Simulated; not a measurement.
# VI3 monolayer in a perpendicular field, part 2 of 3

What dipole does a perpendicular field induce in the VI3 monolayer, and does the gap follow? A positive field points along +c.

Plane-wave DFT, PBE-D3(BJ), built-in PAW (set soft_1); PAW set soft_1.

So far. Step 2 (Relaxing the slab): The lattice constant a goes from 7.232 to 6.878 Å.

## (3) Atoms held, field 0

A sawtooth potential applies the field, turning back in the middle of the vacuum. With the dipole correction the typed value is the field outside the slab. The induced dipole is small, so the SCF threshold is tight.

The cell differs from the one that the last finished run ended in (c 37.598 → 21.179 Å).

Input file input.yaml:

```yaml
crystal:
  lattice:
    - [6.8778834981, 0.0, 0.0]
    - [-3.438941749, 5.9564218336, 0.0]
    - [0.0, 0.0, 21.1788679497]
  atoms:
    - { symbol: I, position: [0.6485248752, 0.0, 0.4249518917], spin: -0.06 }
    - { symbol: I, position: [0.0, 0.6485248752, 0.4249518917], spin: -0.06 }
    - { symbol: I, position: [0.3514751248, 0.3514751248, 0.4249518917], spin: -0.06 }
    - { symbol: V, position: [0.3333333333, 0.6666666667, 0.5], spin: 1.96 }
    - { symbol: V, position: [0.6666666667, 0.3333333333, 0.5], spin: 1.96 }
    - { symbol: I, position: [0.3514751248, 0.0, 0.5750481083], spin: -0.06 }
    - { symbol: I, position: [0.0, 0.3514751248, 0.5750481083], spin: -0.06 }
    - { symbol: I, position: [0.6485248752, 0.6485248752, 0.5750481083], spin: -0.06 }
magnetization:
  spin_polarized: true
kpoints:
  mp_grid: { grid: [6, 6, 1] }
  band_path:
    path: [[0, 0, 0], [0.5, 0, 0], [0.33333333, 0.33333333, 0], [0, 0, 0]]
    npoints: 16
hamiltonian:
  xc: pbe
  dispersion: d3bj
  pseudopotentials: { kind: paw, paw: { folder: soft_1 } }
scf:
  occupations: { method: fermi_dirac, width: 0.02585 }
  convergence: { dr2_threshold: 1.0e-10 }
efield:
  axis: 3
  dipole_correction: true
  ramp_position: 0.97
  ramp_width: 0.06
  amplitude: 0
output:
  dos: { projected: true, e_range: [-6, 5] }
  write_potential: true
  write_density: true
  volumetric_format: npy
  elf: true
```

Run with:

```
dft run input.yaml --threads 4 --pin off --max-ram 6144MiB --backend cpu --events-out ev --progress --plain --runs-dir out
```

Numbers of over 12 decimals in the logs are rounded to 6 here.

What it wrote:

```text
[...]
Crystal: 8 atoms, lattice volume = 867.647 Å³
Basis set: ecut = 420 eV, 17063 PW (Γ)
Bands: 80, of which v1, the nominal top of the filled ones, is band 64 counted from 1 (63 counted from 0)
Symmetry: 6 space group operations
k-points: 7 of 36 (time reversal used)
[...]
Starting moments: Σ|m| = 4.28 μB on 8 of 8 sites
[...]
SCF iter   1: F=—  HF=-50907.879942 eV  |F-HF|=—  |Δ(HF+E_count)|=         —  Δρ=8.29e-3 (↑8.29e-3 ↓5.48e-3)  dr2=1.43e0  dr2_m=2.22e-1  M=4.000 μB ∫|m|=4.775 μB  β_m=1.00  ethr=1.07e-3  p=0.000 e·Å  D=5.44e-14 V/Å  ΔV_dip=-0.00 eV  dr2_dipole=1.15e-10  V_vac-E_F(+/−)=5.30/5.30 eV  ⟨swp⟩=3.9  Hψ=6497  notcnv=0
[...]
efield: sawtooth ramp at fractional position 0.9700 (set: `efield.ramp_position`, or a place that a band, a saddle search or an elastic batch's reference lends), width 0.0600; the density the first Hamiltonian is built on has a dipole p = 0.000 e·Å; the dipole correction subtracts the counter field D = 5.44e-14 V/Å, which shifts the + side's vacuum level by -0.00 eV against the − side's; the planar-averaged density in the ramp window peaks in size at 2.8e-6 e/Å³
[...]
spin=Collinear: Resta preconditioning applied to the charge; magnetization (m = ρ↑ − ρ↓) channel mixes plain (no charge-response kernel on spin).
SCF iter   2: F=—  HF=-50908.327074 eV  |F-HF|=—  |Δ(HF+E_count)|=   4.47e-1  Δρ=3.51e-3 (↑3.51e-3 ↓2.94e-3)  dr2=4.19e-1  dr2_m=4.14e-3  M=4.000 μB ∫|m|=4.962 μB  β_m=1.00  ethr=1.07e-3  p=-0.000 e·Å  D=-8.54e-7 V/Å  ΔV_dip=0.00 eV  dr2_dipole=4.92e-12  V_vac-E_F(+/−)=5.25/5.25 eV  ⟨swp⟩=3.7  Hψ=1897  notcnv=0  defer=8  κ⁻¹=1.0e0(r=1)
density mixer auto → broyden: gapped, with many states about μ (density of states about μ 0.77 of a free-electron gas's, 108 screened modes)
SCF iter   3: F=—  HF=-50908.670923 eV  |F-HF|=—  |Δ(HF+E_count)|=   3.44e-1  Δρ=1.77e-3 (↑1.63e-3 ↓1.77e-3)  dr2=7.37e-2  dr2_m=5.48e-4  M=4.000 μB ∫|m|=5.067 μB  β_m=1.00  ethr=3.28e-4  p=-0.000 e·Å  D=-1.09e-6 V/Å  ΔV_dip=0.00 eV  dr2_dipole=1.69e-10  V_vac-E_F(+/−)=5.22/5.22 eV  ⟨swp⟩=4.3  Hψ=1850  notcnv=0  defer=56  κ⁻¹=5.1e-2(r=2)
[...]
SCF iter  16: F=-50908.850047 eV  HF=-50908.850047 eV  |F-HF|=7.28e-12  |Δ(HF+E_count)|=  1.24e-10  Δρ=2.07e-8 (↑1.99e-8 ↓2.07e-8)  dr2=1.04e-11  dr2_m=1.03e-13  M=4.000 μB ∫|m|=5.070 μB  ethr=1.00e-12  p=-0.000 e·Å  D=-9.71e-10 V/Å  ΔV_dip=0.00 eV  dr2_dipole=1.21e-16  V_vac-E_F(+/−)=5.24/5.24 eV  ⟨swp⟩=14.8  Hψ=5320  notcnv=0
SCF 1 converged in 16 iterations: F = -50908.850047 eV  dr2 = 1.04e-11
[...]
this state was not tested for a lower state beside it, because the mixer in use, unlike msr1, does not test its closes by its own steps (another_mixer; see scf.mixing.algorithm and scf.lower_state_search)
NSCF: frozen V_eff on 49 k-points
efield: sawtooth ramp at fractional position 0.9700 (kept from the solve that this one continues, or follows in the run), width 0.0600; the density the first Hamiltonian is built on has a dipole p = -0.000 e·Å; the dipole correction subtracts the counter field D = -9.71e-10 V/Å, which shifts the + side's vacuum level by +0.00 eV against the − side's; the planar-averaged density in the ramp window peaks in size at 3.0e-6 e/Å³
SCF converged after 16 iterations
Magnetization: 4.0000 μB (66.0000 up, 62.0000 down)
Absolute magnetization: 5.0740 μB (∫|ρ↑−ρ↓|, with the PAW one-centre terms)
[...]
Per-site moments (μB) at R_I (Å): [(-0.059823, 1.130577), (-0.059823, 1.130577), (-0.059823, 1.130577), (1.962793, 1.130577), (1.962793, 1.130577), (-0.059823, 1.130577), (-0.059823, 1.130577), (-0.059823, 1.130577)]
Free energy (F): -50908.850047 eV
[...]
Internal energy: -50908.832686 eV  (E = F + TS)
E sigma→0 (E₀):  -50908.841366 eV
Entropy (-TS):   -0.017361 eV (-2.170 meV/atom)
Fermi energy:    -1.378156 eV
Dipole field:    D = 0.000000 V/Å  (p = 0.000000 e·Å, saw-weighted, corrected)
Work function:   Φ+ = 5.2394 eV   Φ− = 5.2394 eV
Levels:          The Fermi level and band energies are counted from a zero that moves with the ramp; work functions are not
[...]
--- Band table (eV; the first three rows and the last of 14) ---
  k-point 0 ↑: bands = [... 60 lower, -2.0342, -2.0342, -1.8040, -1.5864, -1.5855, -1.5855, -1.3274, -1.3274, ... 12 higher]
  k-point 1 ↑: bands = [... 60 lower, -2.5363, -2.1937, -1.7736, -1.5904, -1.5210, -1.4452, -1.3432, -1.2792, ... 12 higher]
  k-point 2 ↑: bands = [... 60 lower, -2.5757, -2.3123, -1.8225, -1.6016, -1.5292, -1.4287, -1.3127, -1.2070, ... 12 higher]
  k-point 6 ↓: bands = [... 60 lower, -2.5403, -2.5403, 0.0999, 0.0999, 0.2206, 0.4073, 0.6621, 0.6621, ... 12 higher]
```

The job ended after 1.7 min (4 threads of Arm Neoverse V2, shared host; peak memory 3.8 GiB).

Reading the cycles: dr2 is the Hartree energy of the density residual (eV), the measure of convergence; HF is the Harris–Foulkes estimate of the energy, which meets the free energy F at convergence.

Numbers from this step:

```yaml
energy_at_zero_smearing: -50908.8414 eV
site_moments: -0.05982, -0.05982, -0.05982, 1.963, 1.963, -0.05982, -0.05982, -0.05982 μB
dipole_along_the_normal: 2.94e-8 e·Å
gap_along_the_path: 0.07780 eV
ionisation_energy_upper_face: 5.283 eV
electron_affinity_upper_face: 5.205 eV
gap_the_smaller_of_path_and_mesh: 0.07780 eV
```

Running mean over a fixed 2.5 Å (it still follows the layers) of the planar mean; the ramp of the sawtooth is left out. Table of electron's electrostatic potential energy less the Fermi level by z:

```
z (Å)  electron's electrostatic potential energy less the Fermi level (eV)
    3                                                                 5.24
    4                                                                 5.24
    5                                                                 5.24
    6                                                                 5.19
    7                                                                 4.34
    8                                                                0.284
    9                                                                -3.22
   10                                                                -3.76
   11                                                                -3.58
   12                                                                -3.64
   13                                                               -0.506
   14                                                                 3.78
   15                                                                 5.16
   16                                                                 5.24
   17                                                                 5.24
   18                                                                 5.24
```

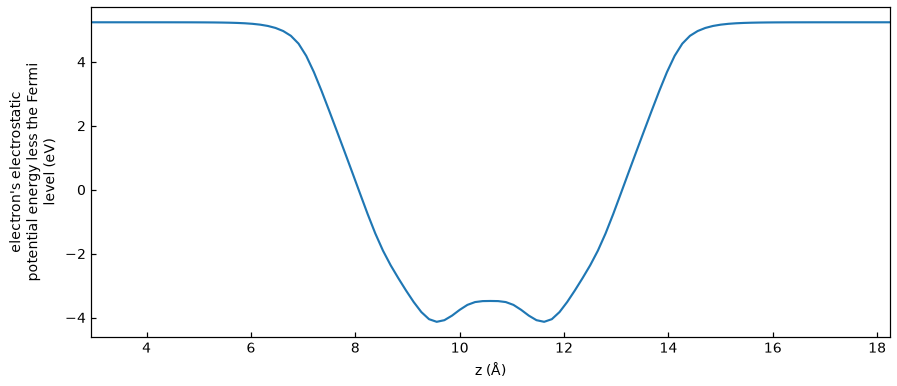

Electron's electrostatic potential energy less the Fermi level, plotted against z.

The density of states has structure finer than the step of the table below, so its rows give means over 0.25 eV, whole bins alone (the curve runs from -6 to 2.02 eV). Peaks (eV: height): total -2.550: 31.3, -1.640: 31.9, -1.230: 34.8, -0.240: 25.5, -0.050: 34.0, 0.150: 24.7, 1.690: 32.4; up -2.880: 22.2, -2.530: 23.6, -0.240: 25.5, -0.050: 34.0, 0.070: 22.9, 0.150: 24.7, 1.690: 30.3; down -3.630: 19.8, -2.550: 17.9, -2.500: 24.2, -1.230: 27.5, 1.500: 18.4, 1.720: 24.2, 1.940: 16.6.

Density of states against energy, zero at the Fermi level of the run, which the smearing sets inside the gap; means over each step; values in states/eV a cell:

```
energy (eV)  total     up     down
      -5.00      0      0        0
      -4.75   3.45   3.45        0
      -4.50   4.38  0.933     3.45
      -4.25   4.34   3.79    0.556
      -4.00   7.19   2.85     4.35
      -3.75   14.5   7.31     7.15
      -3.50   10.2   4.74     5.44
      -3.25   9.84   5.60     4.23
      -3.00   7.25   3.18     4.06
      -2.75   9.37   5.44     3.93
      -2.50   14.5   5.86     8.66
      -2.25   11.3   5.88     5.41
      -2.00   10.6   4.59     6.01
      -1.75   11.6   5.92     5.68
      -1.50   11.3   5.37     5.94
      -1.25   11.9   4.98     6.94
      -1.00   6.17   2.70     3.47
      -0.75   1.60  0.594     1.00
      -0.50   2.15   2.15  0.00180
      -0.25   9.41   9.41        0
       0.00   11.0   11.0        0
       0.25   3.53   3.53        0
       0.50      0      0        0
       0.75      0      0        0
       1.00      0      0        0
       1.25      0      0        0
       1.50   8.99   1.93     7.06
       1.75   20.6   13.3     7.34
```

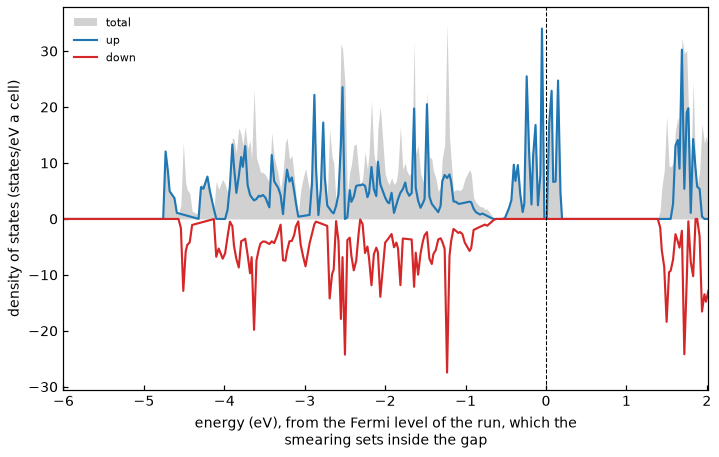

Density of states, plotted against energy. Down spins are drawn negative.

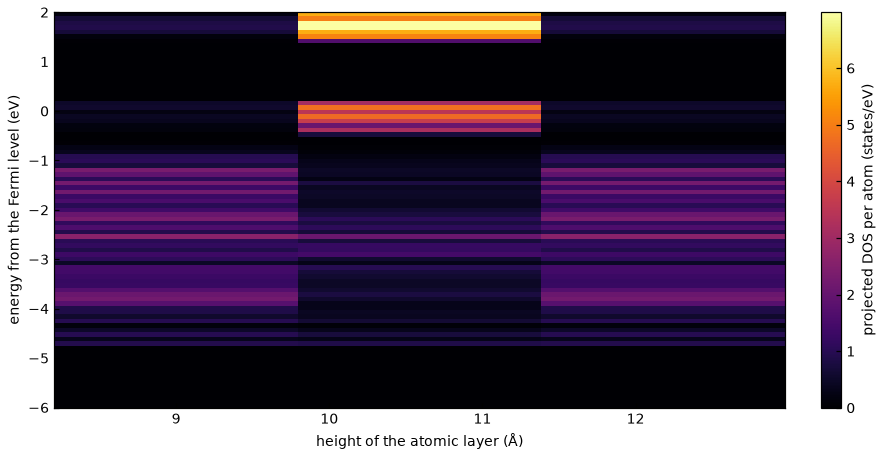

Projected DOS per atom over height of the atomic layer and energy from the Fermi level. Layers: I3 V2 I3 from below.

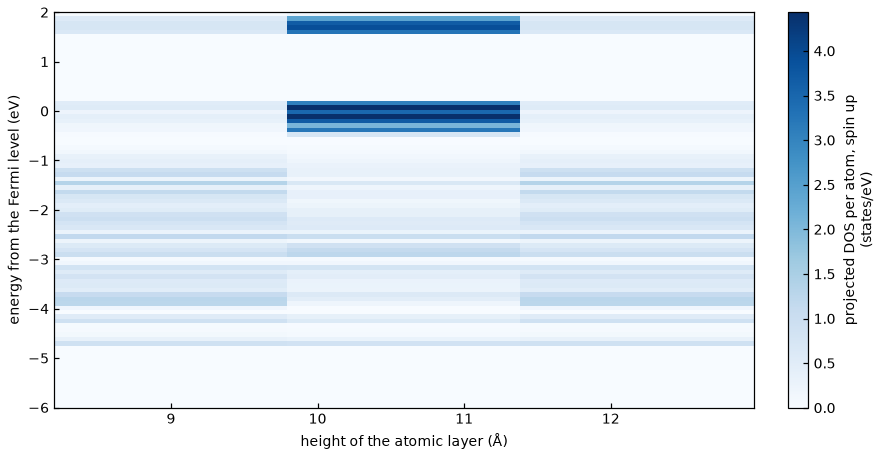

Projected DOS per atom, spin up over height of the atomic layer and energy from the Fermi level. Layers: I3 V2 I3 from below.

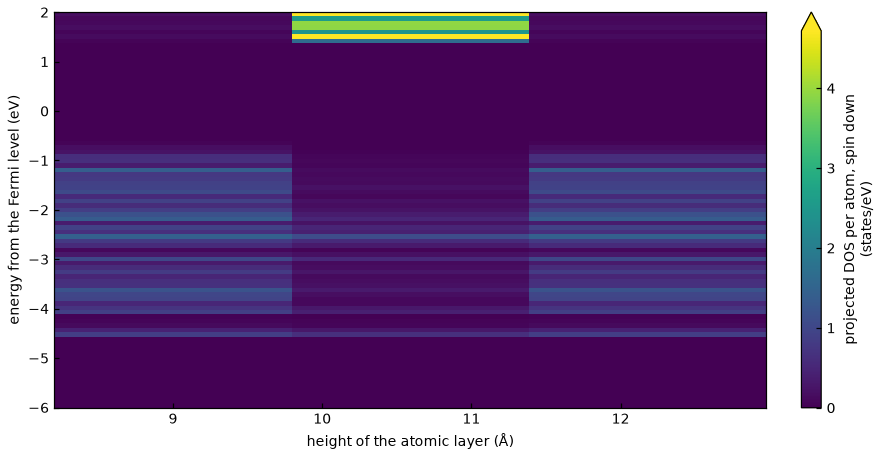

Projected DOS per atom, spin down over height of the atomic layer and energy from the Fermi level. Layers: I3 V2 I3 from below.

Deep bands are left out, so band numbers here count from the lowest band kept and differ from the log's. Electronic bands along the path, in eV, zero at the Fermi level of the run, which the smearing sets inside the gap; # counts the bands kept:

```
point  up #21  up #22  up #23  up #24  down #15  down #16  down #17  down #18
    Γ   -0.21   -0.21    0.05    0.05     -1.23     -1.23     -0.64     -0.64
    M   -0.17   -0.06    0.09    0.19     -1.59     -1.46     -1.28     -0.90
    K   -0.15   -0.11    0.09    0.09     -1.49     -1.49     -1.16     -1.16
    Γ   -0.21   -0.21    0.05    0.05     -1.23     -1.23     -0.64     -0.64
```

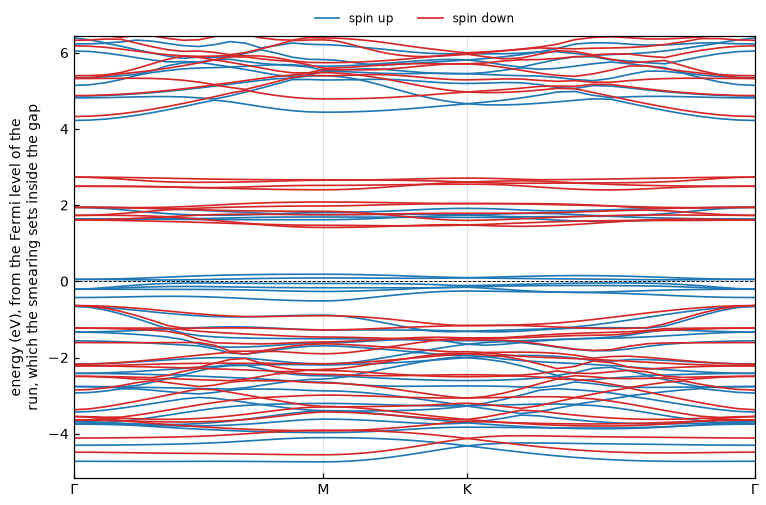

Electronic bands along the path; the two colours are the two spins.

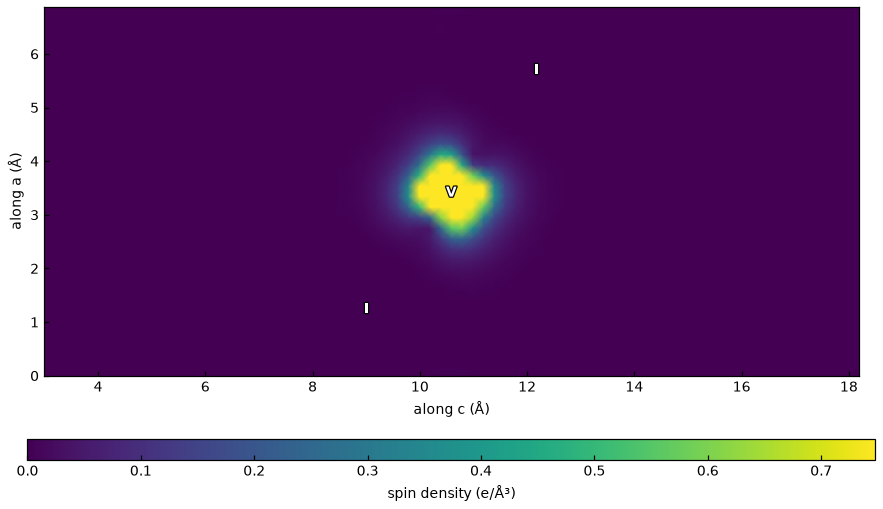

Spin density in the ca plane at fractional y = 0.333, with atoms of I and V within 0.2 Å of it. The map starts off the cell's origin, so that atoms lie inside it. The far vacuum is left out of the map.

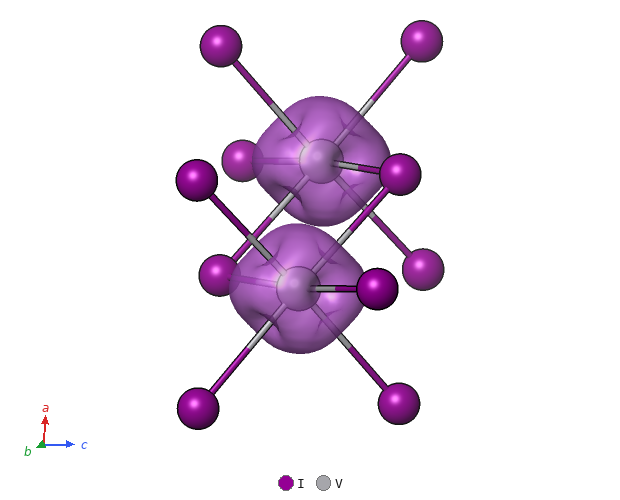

Surface of spin density = 0.085 e/Å³, which holds about 70 % of the integral of its size.

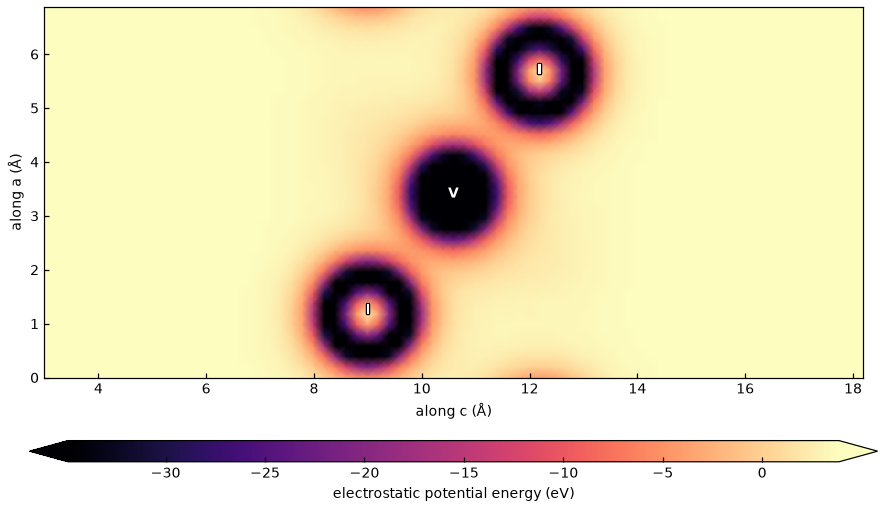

Electrostatic potential energy in the ca plane at fractional y = 0.333, with atoms of I and V within 0.2 Å of it. With pseudopotentials it is smooth inside the atoms' cores, unlike the true potential. The map starts off the cell's origin, so that atoms lie inside it. The far vacuum is left out of the map.

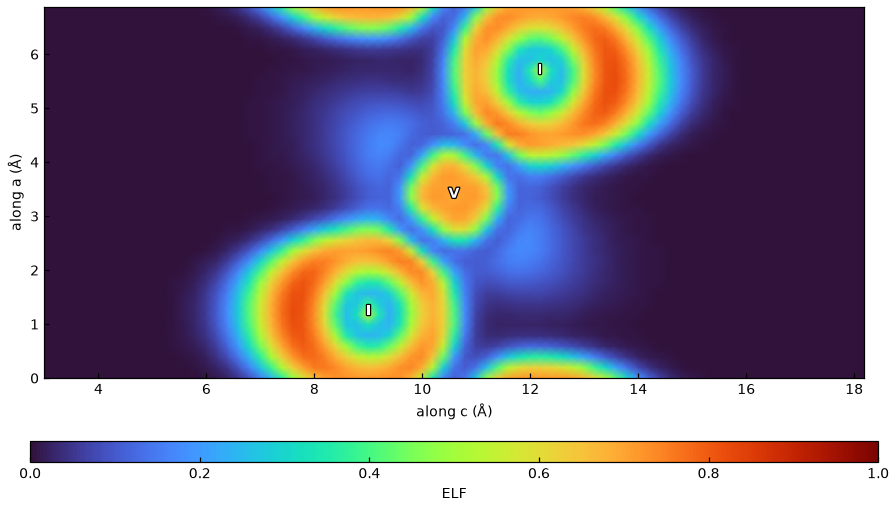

ELF in the ca plane at fractional y = 0.333, with atoms of I and V within 0.2 Å of it. It is the smooth field of the valence electrons, not physical close to the nuclei. The map starts off the cell's origin, so that atoms lie inside it. The far vacuum is left out of the map.

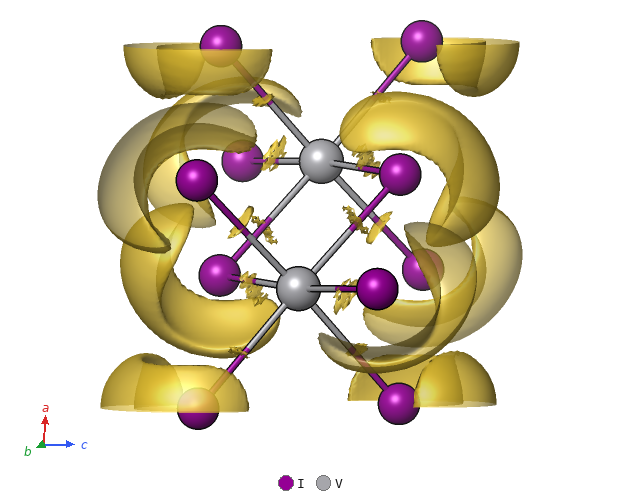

Surface of ELF = 0.76.

The gap is 0.08 eV, with the valence edge 5.28 eV and the conduction edge 5.20 eV under the upper vacuum level. Spin-orbit coupling, left out in this run, matters for the bands of elements this heavy.

## (4) Atoms held, field 0.1 V/Å

input.yaml: that of step 3 with these lines changed.

```diff
@@ -31,7 +31,6 @@
   dipole_correction: true
-  ramp_position: 0.97
-  ramp_width: 0.06
-  amplitude: 0
+  ramp_position: 0.957
+  ramp_width: 0.0859
+  amplitude: 0.1
 output:
-  dos: { projected: true, e_range: [-6, 5] }
   write_potential: true
@@ -39,2 +38 @@
   volumetric_format: npy
-  elf: true
```

What it wrote:

```text
[...]
Crystal: 8 atoms, lattice volume = 867.647 Å³
Basis set: ecut = 420 eV, 17063 PW (Γ)
Bands: 80, of which v1, the nominal top of the filled ones, is band 64 counted from 1 (63 counted from 0)
Symmetry: 6 space group operations
k-points: 7 of 36 (time reversal used)
[...]
Starting moments: Σ|m| = 4.28 μB on 8 of 8 sites
[...]
k-point 1 ↑: bands = [... 60 lower, -2.5365, -2.1940, -1.7740, -1.5907, -1.5214, -1.4455, -1.3435, -1.2794, ... 12 higher]
  k-point 2 ↑: bands = [... 60 lower, -2.5760, -2.3127, -1.8228, -1.6019, -1.5295, -1.4290, -1.3129, -1.2073, ... 12 higher]
  k-point 6 ↓: bands = [... 60 lower, -2.5406, -2.5406, 0.0995, 0.0995, 0.2203, 0.4070, 0.6618, 0.6618, ... 12 higher]
[key lines of the parts left out:]
SCF converged after 16 iterations
Magnetization: 4.0000 μB (66.0000 up, 62.0000 down)
Free energy (F): -50908.856259 eV
Fermi energy:    -1.378446 eV
Dipole field:    D = 0.025911 V/Å  (p = 0.124241 e·Å, saw-weighted, corrected)
```

Wall time 1.7 min (4 threads); peak memory 3.7 GiB; 6.6 min of CPU time.

The dipole is 0.124 e·Å, and the gap 0.078 eV.

(Part 2 of 3 ends here.)

[Logs are printed without paths, hosts, clocks, repeated set-up lines and the standing remarks that a program may print on its own settings, such as how far it seeks lower states.]

[Hosts, paths, dates, database ids (printed as entryN), source tags and the programs' standing remarks are cut or masked in the printed files.]

[Maps of the electrostatic potential energy from the program leave out the sawtooth potential of an applied field or a dipole correction, so their vacuum need not be flat; planar profiles and work functions include it.]
